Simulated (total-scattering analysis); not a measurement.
# Pair distribution function of liquid CaSiO₃

The sample is liquid CaSiO₃ at 2200 K, 70 atoms in a periodic box. The method: ab initio molecular dynamics, DFT, PBE, plane waves, PAW, Langevin thermostat, no spin, fixed volume, run in the unnamed code. The density is 2.81 g/cm³, the mean pressure 5.6 GPa. All curves are averages over 0.8 ps. That is long enough for bond lengths and angles, too short for slow changes of the network. It starts from the last frame of a classical run.

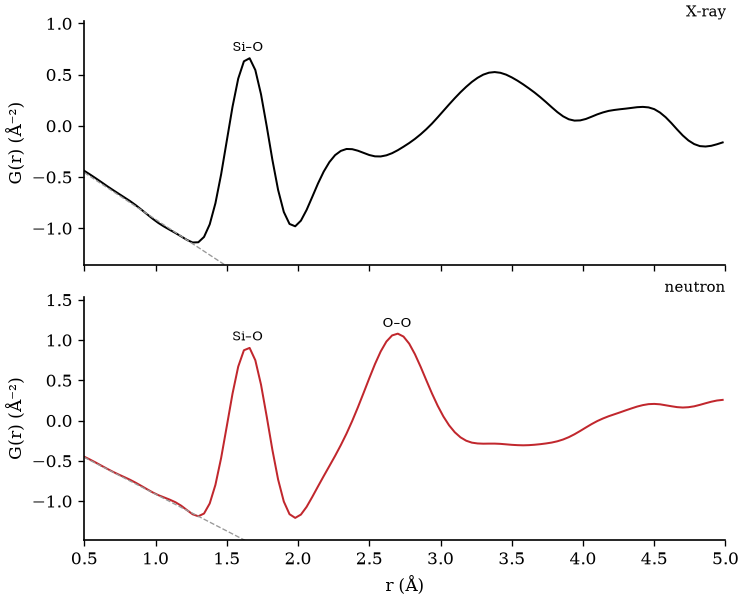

In the X-ray curve the peak at 1.65 Å comes mainly from Si–O pairs. In the neutron curve the peak at 1.65 Å comes mainly from Si–O pairs and that at 2.70 Å from O–O pairs. X-rays bring out Ca–Si (17 % of their weight at Q = 0, 6 % for neutrons), neutrons O–O (44 % against 17 %). The dashed line is −4πρ₀r, with 0.0727 atoms per Å³; G(r) runs along it at small r, where there are no pairs. The curves include the broadening of a measurement up to Q = 20 Å⁻¹ with a Lorch window.

Unless a measurement is named, the values are calculated.

Run time: 82 min on 4 threads of Arm Neoverse V1, shared host (unnamed code, dynamics of 696 steps, PBE, CaSiO3, 70 atoms, k-mesh 1×1×1, cutoff 420 eV).
